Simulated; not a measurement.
# CsHgCl3: one candidate structure, part 3 of 3

Where does CsHgCl3 go from the start given, hexagonal perovskite (2H) type (P6_3/mmc, No. 194)?

DFT PBE, scalar-relativistic, plane waves, PAW. Earlier steps stand in the parts before.

### Step 4. The relaxation

File input.yaml:

```yaml
crystal:
  lattice:
    - [7.5661967211, 0.0, 0.0]
    - [-3.7830983606, 6.5525185705, 0.0]
    - [0.0, 0.0, 6.7797685567]
  atoms:
    - { symbol: Cs, position: [0.3333333333, 0.6666666667, 0.75] }
    - { symbol: Cs, position: [0.6666666667, 0.3333333333, 0.25] }
    - { symbol: Hg, position: [0.0, 0.0, 0.5] }
    - { symbol: Hg, position: [0.0, 0.0, 0.0] }
    - { symbol: Cl, position: [0.1625598621, 0.3251197242, 0.25] }
    - { symbol: Cl, position: [0.8374401379, 0.1625598621, 0.75] }
    - { symbol: Cl, position: [0.8374401379, 0.6748802758, 0.75] }
    - { symbol: Cl, position: [0.1625598621, 0.8374401379, 0.25] }
    - { symbol: Cl, position: [0.6748802758, 0.8374401379, 0.25] }
    - { symbol: Cl, position: [0.3251197242, 0.1625598621, 0.75] }
basis:
  ecutwfc: 420
kpoints:
  mp_grid: { grid: [6, 6, 4] }
hamiltonian:
  xc: pbe
scf:
  occupations: { method: gaussian, width: 0.02 }
output:
  forces: true
  stress: true
  eigenvalues: true
  write_density: true
  write_potential: true
  elf: true
  volumetric_format: npy
relax:
  adjacent_minimum: "off"
  f_tol: 0.01
  max_steps: 80
  cell: { stress_tol: 0.05 }
```

Launch:

```console
> dft run input.yaml --threads 1 --pin off --max-ram 2560MiB --backend cpu --events-out ev --progress --plain --runs-dir out
```

The program printed:

```text
Warning: RAYON_NUM_THREADS=1 ignored (pool sized by the plan → 1); use --threads N
Engine: dft, aarch64-unknown-linux-gnu
Pseudopotentials: kind: paw
Pseudopotential: Cs, paw, valence charge 9, recommended cutoff 420 eV (normal), Cs.paw
Pseudopotential: Hg, paw, valence charge 20, recommended cutoff 420 eV (normal), Hg.paw
Pseudopotential: Cl, paw, valence charge 7, recommended cutoff 420 eV (normal), Cl.paw
Functional definition: PBE
  parameter kappa = 0.804
  parameter beta = 0.06672455060314922
  exchange = pbe_x(kappa = kappa, mu = beta*pi^2/3)
  correlation = pbe_c(beta = beta)
Crystal: 10 atoms, lattice volume = 336.125 Å³
Basis set: ecut = 420 eV, 6539 PW (Γ), exchange–correlation on 108×108×96 points (8 copies of the dense FFT grid, shifted against one another)
Bands: 60, of which v1, the nominal top of the filled ones, is band 50 counted from 1 (49 counted from 0)
Symmetry: 24 space group operations
Space group: P63/mmc (ITA 194), of the structure as read, at distance tolerance 7.0e-5 Å
k-points: 21 of 144
Non-local potential: Cs, projectors of the file, l = 0: 3, l = 1: 2, l = 2: 2, l = 3: 2
Non-local potential: Hg, projectors of the file, l = 0: 3, l = 1: 2, l = 2: 2, l = 3: 1
Non-local potential: Cl, projectors of the file, l = 0: 2, l = 1: 2, l = 2: 2
PAW form: soft (Blöchl's): semilocal exchange-correlation on the pseudo side does not see the compensation charge
PAW one-centre angular grid: Cs, 194 points (default); XC on 64 Gauss nodes
PAW one-centre angular grid: Hg, 590 points (default); XC on 64 Gauss nodes
PAW one-centre angular grid: Cl, 110 points (default); XC on 64 Gauss nodes
Initial density: superposition of atomic densities (neutral atoms: chi_scale 0, normalization atom), corrected by the library's trained network
Initial wavefunctions: pseudopotential atomic-orbital guess
Functional: x = pbe(κ = 0.804, μ = 0.2195149727645171), c = pbe(β = 0.06672455060314922)
SCF iter   1: F=—  HF=-45457.198271 eV  |F-HF|=—  |Δ(HF+E_count)|=         —  Δρ=1.05e-3  dr2=6.16e-3  ethr=1.77e-3  ⟨swp⟩=9.5  Hψ=5601  notcnv=0  defer=2
preconditioner: auto → Resta (q_TF=auto, 2.229 Å⁻¹)  ε∞=3.8  [insulator: Δε(μ)=2.305 eV  Ē_g=10.885 eV  σ=0.020 eV  W_gap=1.00  n_scr=70 (ndim 8)  ℏωp=18.1 eV  f_vac=0.105  D(μ)=0.00/eV (n_scr^D=0)  ε∞_Penn≈3.8]
SCF iter   2: F=—  HF=-45457.201604 eV  |F-HF|=—  |Δ(HF+E_count)|=   3.33e-3  Δρ=4.79e-4  dr2=5.84e-4  ethr=6.16e-6  ⟨swp⟩=3.0  Hψ=2748  notcnv=0  defer=54
SCF iter   3: F=—  HF=-45457.201612 eV  |F-HF|=—  |Δ(HF+E_count)|=   8.77e-6  Δρ=2.27e-4  dr2=1.69e-4  ethr=5.84e-7  ⟨swp⟩=2.5  Hψ=2066  notcnv=0  defer=54
SCF iter   4: F=—  HF=-45457.201661 eV  |F-HF|=—  |Δ(HF+E_count)|=   4.82e-5  Δρ=4.07e-5  dr2=1.13e-5  ethr=1.69e-7  ⟨swp⟩=2.0  Hψ=2031  notcnv=0  defer=54
SCF iter   5: F=—  HF=-45457.201720 eV  |F-HF|=—  |Δ(HF+E_count)|=   5.99e-5  Δρ=1.17e-5  dr2=9.04e-7  ethr=1.13e-8  ⟨swp⟩=2.1  Hψ=1934  notcnv=0  defer=54
SCF iter   6: F=-45457.201721 eV  HF=-45457.201721 eV  |F-HF|=2.51e-8  |Δ(HF+E_count)|=   5.27e-7  Δρ=3.44e-6  dr2=3.22e-8  ethr=1.00e-10  ⟨swp⟩=17.6  Hψ=10108  notcnv=0
SCF 1 converged in 6 iterations: F = -45457.201721 eV  dr2 = 3.22e-8
relax step   1: F+E_penalty+E_count = -45457.20172100 eV  Δ(F+E_penalty+E_count) = +0.000e0 eV  max|allowed force component| = 6.037e-3 eV/Å  Δτ_max = 0.0000 Å  P = -0.023 GPa  Ω = 336.125 Å³  (6 SCF iters, dr2 threshold 1.00e-7 eV, accepted)
Initial density: handed on by an earlier stage of this run
Initial wavefunctions: pseudopotential atomic-orbital guess (no wavefunctions were taken with the density)
iter 1 solved again at ethr=7.85e-7 eV; its pass at ethr=3.10e-3 eV (dr2=7.85e-4 eV) is discarded
SCF iter   1: F=—  HF=-45457.201693 eV  |F-HF|=—  |Δ(HF+E_count)|=         —  Δρ=3.56e-6  dr2=3.49e-8  ethr=7.85e-7  ⟨swp⟩=4.0  Hψ=9169  notcnv=0
eigensolver tolerance schedule: the retry pair's looser diagonalisation over-reported the residual by 22475.18 of it (diagonalisation noise at an unbounded share of the residual, at the tolerance the schedule requests for it); recorded, not acted on — ethr = c·dr2/N_el stays at c = 1.0e-1
preconditioner: auto → Resta (q_TF=auto, 2.229 Å⁻¹)  ε∞=3.8  [insulator: Δε(μ)=2.299 eV  Ē_g=10.894 eV  σ=0.020 eV  W_gap=1.00  n_scr=70 (ndim 8)  ℏωp=18.1 eV  f_vac=0.104  D(μ)=0.00/eV (n_scr^D=0)  ε∞_Penn≈3.8]
SCF iter   2: F=—  HF=-45457.201721 eV  |F-HF|=—  |Δ(HF+E_count)|=   2.78e-5  Δρ=1.48e-6  dr2=8.31e-9  ethr=3.49e-11  ⟨swp⟩=3.1  Hψ=3107  notcnv=0
SCF iter   3: F=—  HF=-45457.201721 eV  |F-HF|=—  |Δ(HF+E_count)|=   1.52e-8  Δρ=6.71e-7  dr2=2.28e-9  ethr=8.31e-12  ⟨swp⟩=2.0  Hψ=1945  notcnv=0
SCF iter   4: F=-45457.201721 eV  HF=-45457.201721 eV  |F-HF|=3.64e-11  |Δ(HF+E_count)|=   5.34e-9  Δρ=1.10e-7  dr2=5.53e-11  ethr=1.00e-12  ⟨swp⟩=7.8  Hψ=7736  notcnv=0
SCF 2 converged in 4 iterations: F = -45457.201721 eV  dr2 = 5.53e-11
relax step   2: F+E_penalty+E_count = -45457.20172101 eV  Δ(F+E_penalty+E_count) = -1.281e-8 eV  max|allowed force component| = 6.036e-3 eV/Å  Δτ_max = 0.0000 Å  P = -0.023 GPa  Ω = 336.125 Å³  stress off target by 4.34e-2 GPa  SCF on the basis re-selected at this cell (its energy is not comparable with the rows above)  (4 SCF iters)
basis re-selected at this cell: Δ(F+E_penalty+E_count) = -1.281e-8 eV, ΔP = +0.000 GPa vs the last step (what re-selecting the basis moved, of the pressure what is left beyond the Pulay correction that the steps carried, after the strain that the cell walked since its last selection, with what the two solves' SCF thresholds leave and, on support functions, any second-order correction that the steps lacked; it is no measure of the basis error at this ecutwfc). This SCF's stress stands 4.34e-2 GPa from its target on what of the cell is left free (relax.cell.stress_tol is 5.00e-2 GPa) and its largest allowed force component is 6.04e-3 eV/Å (relax.f_tol is 1.00e-2 eV/Å): within both
SCF converged after 4 iterations
Free energy (F): -45457.201721 eV
Harris-Foulkes:  -45457.201721 eV  (|F-HF|=3.64e-11)
Internal energy: -45457.201721 eV  (E = F + TS)
E sigma→0 (E₀):  -45457.201721 eV
Fermi energy:    4.002261 eV
--- Per-component energies (eV) ---
  E_band       = -1368.548694
  E_kinetic    = 2451.143871
  E_local      = -11996.310758  (includes V_loc(G=0)·N_el)
  E_nonlocal   = 382.056791
  E_hartree    = 5100.922570
  E_xc         = -1428.289777
  E_vxc        = -1504.197681  (∫ρ·V_xc dr)
  E_paw        = -33978.083253  (= ΣΔE_a)
  E_vpaw       = -903.088596  (= ΣTr[D̂ρ^β])
  E_aug_tail   = 0.002458  (compensation charges beyond the density's cutoff)
  E_ewald      = -5988.643622
  E_smearing   = -0.000000  (= −TS)
  E_closure    = -0.000000  (closes the sum)
  Σ components = -45457.201721   (vs F -45457.201721, Δ=0.00e0)
--- Forces (eV/Å), atoms counted from 1 ---
  atom   1  Cs     0.00000000     0.00000000     0.00000000
  atom   2  Cs    -0.00000000    -0.00000000     0.00000000
  atom   3  Hg     0.00000000    -0.00000000     0.00000000
  atom   4  Hg     0.00000000    -0.00000000    -0.00000000
  atom   5  Cl     0.00000000    -0.00603606     0.00000000
  atom   6  Cl     0.00522738    -0.00301803     0.00000000
  atom   7  Cl    -0.00000000     0.00603606     0.00000000
  atom   8  Cl    -0.00522738     0.00301803     0.00000000
  atom   9  Cl     0.00522738     0.00301803     0.00000000
  atom  10  Cl    -0.00522738    -0.00301803     0.00000000
  max |Σ_I F_I| component: 4.34e-18 eV/Å
--- Stress (GPa, compression-positive) ---
       -0.043351       0.000000       0.000000
        0.000000      -0.043351       0.000000
        0.000000       0.000000       0.017381
  P = ⅓ Tr σ = -0.0231 GPa (-0.231 kbar)
--- Band table (eV; the first three rows and the last of 21) ---
  k-point 0: bands = ["-109.9301", "-109.9300", "-58.4514", "-58.4421", "-58.4268", "-58.4268", "-58.4261", "-58.4261", "-16.7879", "-16.7810", "-10.7232", "-10.3976", "-10.2976", "-10.2976", "-10.2955", "-10.2955", "-3.6837", "-3.6837", "-3.6789", "-3.5981", "-3.5981", "-3.5815", "-2.8503", "-2.3810", "-2.3810", "-2.3157", "-2.3157", "-1.9922", "-1.9922", "-1.8719", "-1.8069", "-1.8069", "-0.9116", "-0.3444", "0.0296", "0.8540", "0.8540", "1.0428", "1.0428", "1.6872", "1.6872", "1.7285", "1.9437", "2.0705", "2.0705", "2.2601", "2.4153", "2.4153", "2.8525", "2.8525", "5.1519", "5.6141", "8.7162", "8.8953", "9.1444", "9.1444", "9.4663", "9.4663", "9.6610", "9.6610"]
  k-point 1: bands = ["-109.9301", "-109.9300", "-58.4500", "-58.4435", "-58.4267", "-58.4267", "-58.4262", "-58.4262", "-16.7868", "-16.7819", "-10.6788", "-10.4489", "-10.2969", "-10.2969", "-10.2954", "-10.2954", "-3.6736", "-3.6736", "-3.6520", "-3.6148", "-3.6148", "-3.5947", "-2.6662", "-2.3448", "-2.3448", "-2.2987", "-2.2987", "-2.0137", "-2.0137", "-1.8956", "-1.8790", "-1.8790", "-0.9686", "-0.9153", "0.6066", "0.9209", "0.9209", "1.0311", "1.0311", "1.4933", "1.7645", "1.7645", "1.9875", "2.0687", "2.0687", "2.2110", "2.4621", "2.4621", "2.7665", "2.7665", "5.4103", "5.5456", "8.6522", "8.6522", "8.8112", "9.0684", "9.4482", "9.4482", "10.1961", "10.2875"]
  k-point 2: bands = ["-109.9301", "-109.9301", "-58.4467", "-58.4467", "-58.4265", "-58.4265", "-58.4265", "-58.4265", "-16.7842", "-16.7842", "-10.5672", "-10.5672", "-10.2958", "-10.2958", "-10.2958", "-10.2958", "-3.6475", "-3.6475", "-3.6475", "-3.6475", "-3.6156", "-3.6156", "-2.2883", "-2.2883", "-2.2883", "-2.2883", "-2.2182", "-2.2182", "-1.9995", "-1.9995", "-1.9995", "-1.9995", "-1.1103", "-1.1103", "1.0011", "1.0011", "1.0011", "1.0011", "1.1022", "1.1022", "1.9603", "1.9603", "1.9603", "1.9603", "2.0966", "2.0966", "2.5896", "2.5896", "2.5896", "2.5896", "5.5732", "5.5732", "8.7947", "8.7947", "8.7947", "8.7947", "8.9556", "8.9556", "10.3860", "10.3860"]
  k-point 20: bands = ["-109.9301", "-109.9301", "-58.4467", "-58.4467", "-58.4265", "-58.4265", "-58.4265", "-58.4265", "-16.7837", "-16.7837", "-10.5074", "-10.5074", "-10.3728", "-10.3728", "-10.2950", "-10.2950", "-3.6241", "-3.6241", "-3.5784", "-3.5784", "-3.5767", "-3.5767", "-2.3108", "-2.3108", "-2.2916", "-2.2916", "-2.2010", "-2.2010", "-2.0219", "-2.0219", "-2.0071", "-2.0071", "-0.9425", "-0.9425", "0.8925", "0.8925", "0.9446", "0.9446", "1.3166", "1.3166", "1.6821", "1.6821", "1.8275", "1.8275", "1.9355", "1.9355", "2.2701", "2.2701", "2.5023", "2.5023", "5.9540", "5.9540", "9.5866", "9.5866", "9.7207", "9.7207", "9.9197", "9.9197", "10.0754", "10.0754"]
--- Relaxed structure (1 steps of the walk, 1 accepted, 1 SCFs on fresh bases) ---
  F+E_penalty+E_count = -45457.20172101 eV   max|allowed force component| = 6.036e-3 eV/Å   (the final SCF, on the basis selected at the relaxed cell)
  cell:  # Å, volume = 336.1250 Å³
    - [7.566196721098197, 2.886758061168101e-11, 0.0]
    - [-3.7830983605740984, 6.552518570487128, 0.0]
    - [0.0, 0.0, 6.7797685567]
  atoms:
    - { symbol: Cs, position: [0.3333333333333333, 0.6666666666666667, 0.75] }
    - { symbol: Cs, position: [0.6666666666666667, 0.3333333333333333, 0.24999999999999997] }
    - { symbol: Hg, position: [0.0, 0.0, 0.49999999999999994] }
    - { symbol: Hg, position: [0.0, 0.0, 0.0] }
    - { symbol: Cl, position: [0.16255986209999998, 0.32511972419999996, 0.24999999999999997] }
    - { symbol: Cl, position: [0.8374401379000002, 0.16255986209999998, 0.75] }
    - { symbol: Cl, position: [0.8374401379, 0.6748802757999999, 0.75] }
    - { symbol: Cl, position: [0.1625598621, 0.8374401379, 0.24999999999999997] }
    - { symbol: Cl, position: [0.6748802758, 0.8374401378999999, 0.24999999999999997] }
    - { symbol: Cl, position: [0.32511972420000007, 0.16255986209999998, 0.75] }
```

Run time: 64 s. Hardware: 1 thread of Arm Neoverse V1, shared host; peak memory 0.71 GiB.

The steps of the relaxation:

| step | energy from step 1 (eV/cell) | largest force component (eV/Å) | pressure (GPa) | volume (Å³) |
| --- | --- | --- | --- | --- |
| 1 | 0.0000 | 0.0060 | -0.02 | 336.13 |
| 2 | 0.0000 | 0.0060 | -0.02 | 336.13 |

Step 1 is the start. Step 2 repeats the geometry before it on a plane-wave basis chosen anew for that cell, so its energy need not be comparable with the rows above.

|  | before | after | change |
| --- | --- | --- | --- |
| a (Å) | 7.566 | 7.566 | 0.0 % |
| b (Å) | 7.566 | 7.566 | 0.0 % |
| c (Å) | 6.780 | 6.780 | 0.0 % |
| volume (Å³/atom) | 33.61 | 33.61 | 0.0 % |
| shortest distance (Å) | 2.722 | 2.722 | 0.0 % |
| space group (0.01 Å) | P6_3/mmc | P6_3/mmc | same |

Forces and stress were held to the start's 24 operations: a distortion of lower symmetry was not tested.

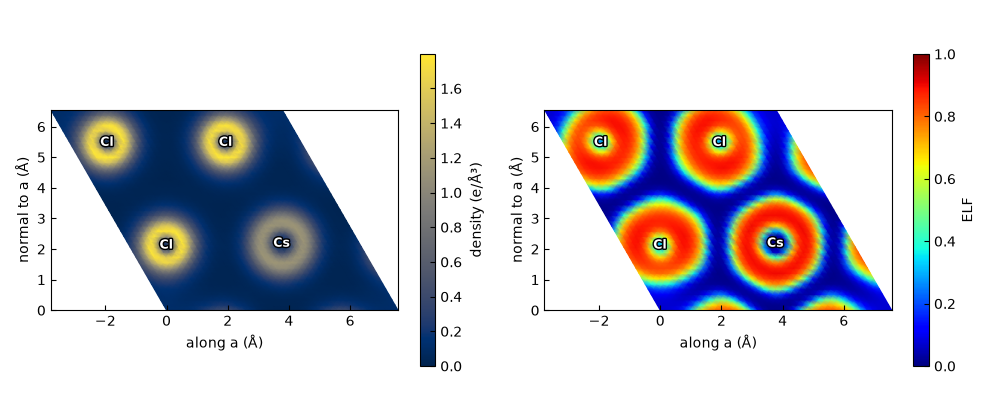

Density (left) and ELF (right) in a lattice plane of the grid's cell (edges 7.57 and 7.57 Å, at 0.250 of the third edge), which holds Cs and Cl. Only atoms in the plane are labelled. Both are smooth fields of the valence electrons: close to the nuclei they are not physical.

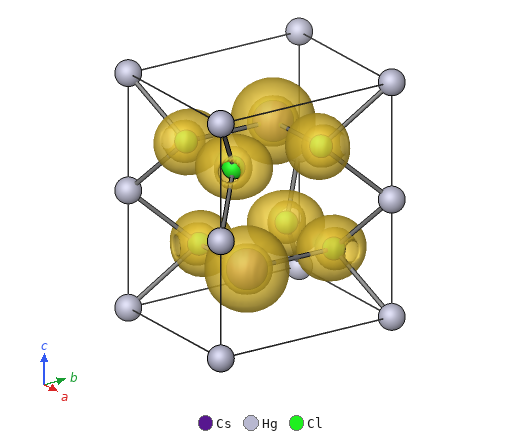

Surface of ELF = 0.84, drawn in one cell.

Maxima of ELF outside the ion cores: 0.90 beside Cl, off the lines to its neighbours, 0.9 Å from Cl; 0.90 in the shell around Cl, 0.9 Å from Cl.

### Step 5. Results

This closing draws on all 3 parts. Changes of volume or cell count from the first structure of part 1.

Formation energies count from the elements, computed with the same settings in runs not shown here.

| quantity | value |
| --- | --- |
| cell | a = 7.566 Å, b = 7.566 Å, c = 6.780 Å, α = 90.00°, β = 90.00°, γ = 120.00° |
| space group | P6_3/mmc (No. 194) |
| volume | 33.61 Å³/atom |
| gap on the mesh | 2.30 eV |
| formation energy from the elements | -1.212 eV/atom |

What this shows: The space group stayed P6_3/mmc, and from the first guess the volume went from 31.78 to 33.61 Å³/atom. With -1.21 eV/atom it lies under the elements, which doesn't yet make it stable against other compounds of them. Spin-orbit coupling is left out, which matters for the bands of Hg.

These are semilocal Kohn-Sham gaps, which aren't the measured quantity. Such gaps usually fall short of the measured ones; spin-orbit coupling, left out here, narrows gaps with Hg, so the two errors partly cancel.
